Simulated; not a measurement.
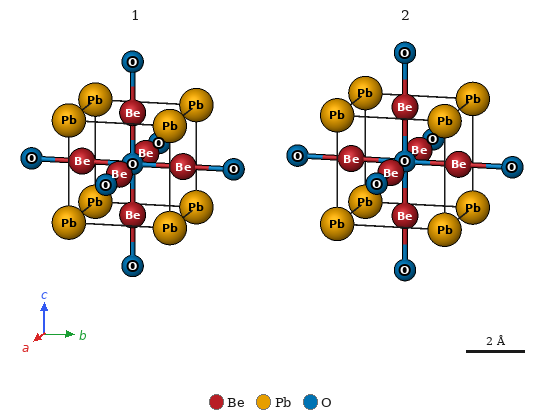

Two geometries of crystalline Be3PbO (a generated structure, set up in Pm-3m) (coarse preliminary run), drawn at one scale. One is the start of a relaxation, the other its converged end. A ball-and-stick model of the cell of the calculation, seen slightly off an axis.

Computed with an electronic-structure code, DFT PBE, scalar-relativistic, plane waves, PAW. (plane-wave cutoff 420 eV; k-point mesh 6 × 6 × 6; occupations gaussian; smearing width 0.1 eV; no spin polarisation; cell and atoms relaxed; force threshold 0.05 eV/Å; at most 80 steps)

Question: Which one is relaxed?

Answer: Structure 2 is the relaxed one. The atoms keep their places relative to the cell (all moves are under 0.005 Å). The volume changes by +20.4 %, with a = b = c 3.640 → 3.872 Å (+6.4 %). Near-neighbour distances that change, for instance: Be–O 1.820 → 1.936 Å. The space group stays Pm-3m (No. 221). After 4 accepted moves (6 points after the start) the energy has fallen by 0.728 eV per cell of the calculation. All forces vanish by symmetry, so only the cell relaxes. Pressure: 27.34 GPa at the start and 0.07 GPa at the end. At 2 points the geometry stayed and the basis and grid were re-selected for the new cell (energy shift of 35.4 meV per cell of the calculation at most each time). The run took about 11 core-seconds on a shared host.
